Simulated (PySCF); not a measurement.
```json
{"atom": "C", "x (Å)": "2.5382", "y (Å)": "-1.0081", "z (Å)": "-0.4315"}
{"atom": "C", "x (Å)": "1.7683", "y (Å)": "-0.0851", "z (Å)": "-0.4741"}
{"atom": "Si", "x (Å)": "0.5596", "y (Å)": "1.3150", "z (Å)": "-0.5205"}
{"atom": "C", "x (Å)": "-0.7704", "y (Å)": "1.0553", "z (Å)": "0.8320"}
{"atom": "N", "x (Å)": "-1.5329", "y (Å)": "0.0808", "z (Å)": "1.0549"}
{"atom": "C", "x (Å)": "-1.5077", "y (Å)": "-1.0968", "z (Å)": "0.2543"}
{"atom": "H", "x (Å)": "3.2164", "y (Å)": "-1.8123", "z (Å)": "-0.3986"}
{"atom": "H", "x (Å)": "1.2612", "y (Å)": "2.5609", "z (Å)": "-0.1988"}
{"atom": "H", "x (Å)": "-0.0571", "y (Å)": "1.3641", "z (Å)": "-1.8522"}
{"atom": "H", "x (Å)": "-0.9060", "y (Å)": "1.8841", "z (Å)": "1.5250"}
{"atom": "H", "x (Å)": "-1.2967", "y (Å)": "-1.9434", "z (Å)": "0.9097"}
{"atom": "H", "x (Å)": "-0.7700", "y (Å)": "-1.0721", "z (Å)": "-0.5591"}
{"atom": "H", "x (Å)": "-2.5073", "y (Å)": "-1.2418", "z (Å)": "-0.1588"}
```

Geometry: GFN2-xTB.

Level of theory: PBE0/pcSseg-1, SCF density, gas phase, non-relativistic in PySCF 2.14.0.

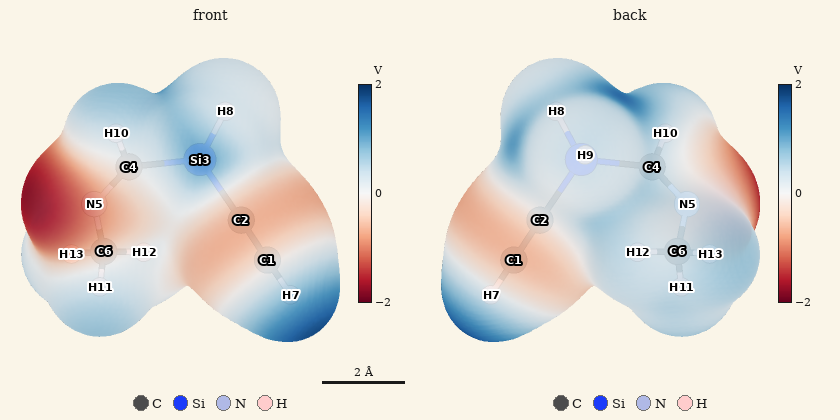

C4H7NSi (SMILES C#C[SiH2]/C=N\C). The molecular electrostatic potential painted on the density surface at 0.002 e/bohr³, seen from the front and from behind; red is negative and blue positive.

Q: Which sites attract a positive test charge, and which a negative one?

A: A positive charge is drawn to the negative regions and a negative charge to the positive ones. The most negative region (about −1.8 V, or −42 kcal/mol for a unit charge) lies over N5, the most positive (about +1.7 V, or +39 kcal/mol for a unit charge) over H7. N5 is a likely acceptor of a hydrogen bond.

Q: How polar is the molecule by this calculation?

A: Its dipole moment is 1.30 D.

Run time: a run of the PBE0/pcSseg-1 NMR shielding calculation behind this (13 atoms in its input) took 34 s of wall time on one thread of Intel Xeon at 2.7 GHz, with a peak memory of 0.7 GiB. The host was shared with other jobs, which can slow a run.
